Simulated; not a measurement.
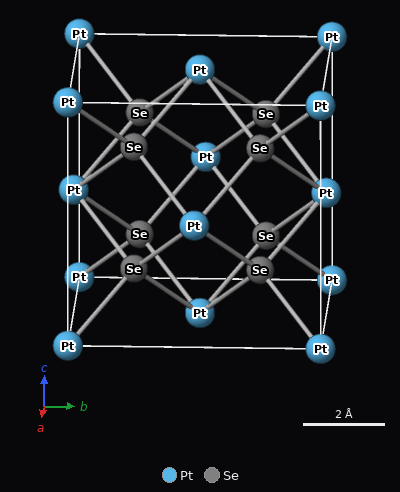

Figure 1. The structure (ball-and-stick view of the cell 4 times as large as that of the calculation, set on its symmetry axes, seen at an oblique angle).

# Single-point calculation of PtSe2

- system: PtSe2 (Fm-3m, 3 atoms in the cell)
- method: DFT, PBEsol, uspp

The structure was built on a prototype by a generator. The geometry comes from this level: r2SCAN.

### Input
```yaml
crystal:
  lattice:
    - [0.0, 3.1308957811, 3.1308957811]
    - [3.1308957811, 0.0, 3.1308957811]
    - [3.1308957811, 3.1308957811, 0.0]
  atoms:
    - { symbol: Pt, position: [0.0, 0.0, 0.0] }
    - { symbol: Se, position: [0.25, 0.25, 0.25] }
    - { symbol: Se, position: [0.75, 0.75, 0.75] }
kpoints:
  mp_grid: { grid: [6, 6, 6] }
hamiltonian:
  xc: pbesol
  pseudopotentials: { kind: uspp }
scf:
  occupations: { method: fermi_dirac, width: 0.02 }
  n_extra_bands: 4
output:
  forces: true
  stress: true
  eigenvalues: true
```

Run on 4 CPU threads, shared host.

Command:
```bash
dft run input.yaml --threads 4 --pin off --max-ram 3686MiB --backend cpu --events-out ev --progress --plain --runs-dir out
```

### Log
```
Error: YAML parse error: error: line 14 column 29: unknown variant `uspp`, expected one of nc, nc_fr, paw, paw_fr, all_electron
  --> <input>:14:29
   |
12 | hamiltonian:
13 |   xc: pbesol
14 |   pseudopotentials: { kind: uspp }
   |                             ^ unknown variant `uspp`, expected one of nc, nc_fr, paw, paw_fr, all_electron
15 | scf:
16 |   occupations: { method: fermi_dirac, width: 0.02 }
   |
```

### Outcome

- outcome: refused by the program
- space group (tolerance 0.01 Å): Fm-3m (225)

Some settings of this run were drawn to be unusual or wrong. The program refused the input: “YAML parse error: error: line 14 column 29: unknown variant `uspp`, expected one of nc, nc_fr, paw, paw_fr, all_electron --> <input>:14:29 | 12 | hamiltonian: 13 | xc: pbesol 14 | pseudopotentials: { kind: uspp } | ^ unknown variant `uspp`, expected one of nc, nc_fr, paw, paw_fr, all_electron 15 | scf: 16 | …”

Time and hardware: the run behind this (3 atoms in its input) lasted 0.03 s of wall time on 4 threads (processor not recorded). The program was a development build.
